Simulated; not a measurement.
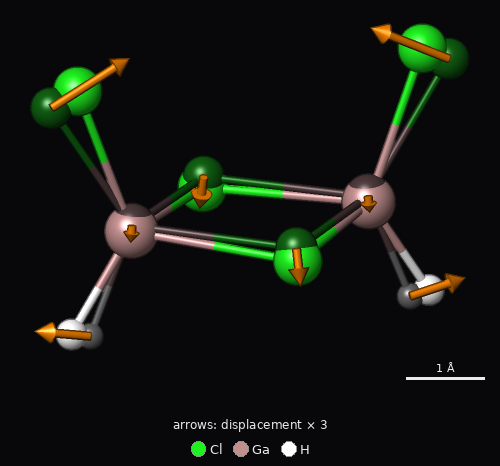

A relaxation of Ga2H2Cl4. The starting structure is drawn faded, the final one solid; orange arrows show the displacements, 3 times their true length. The two geometries are superimposed by the best rigid fit.

A ball-and-stick model, seen at a tilt.

The start comes from GFN2-xTB.

Level of theory: RKS PBE0-D4/def2-TZVP. Set-up: force threshold 0.005 eV/Å; at most 150 steps.

Q: Which element moves most?

A: Chlorine: up to 0.41 Å, against 0.27 Å for hydrogen.

Q: What did the optimiser do to the structure, and how much energy did it gain?

A: The largest moves after the best rigid fit, 0.41 Å, are those of Cl atoms. By element the largest moves are Cl 0.41 Å, H 0.27 Å, Ga 0.08 Å. Among the contacts that change: Cl–Ga 2.065 → 2.131 Å, Cl–Ga 2.298 → 2.340 Å. Among the angles between lasting bonds that change: Cl–Ga–Cl 113.3° → 106.8°, Cl–Ga–H 105.3° → 110.2°. Over 11 accepted moves (12 points after the start) the energy falls by 18.7 kJ/mol. Largest force component: 1.3 eV/Å at the start, 0.0022 eV/Å at the end. The line search rejected the trial step at point 7 of the run, counted from 0.

A run of the PBE0-D4/def2-TZVP relaxation behind this (8 atoms in its input) took 2.6 min of wall time on 4 threads of Arm Neoverse V1. Command: `dft run in.yaml --threads 4 --pin off --events-out ev --progress --plain --max-ram 11315MiB`. The host was shared, and the program was a development build.
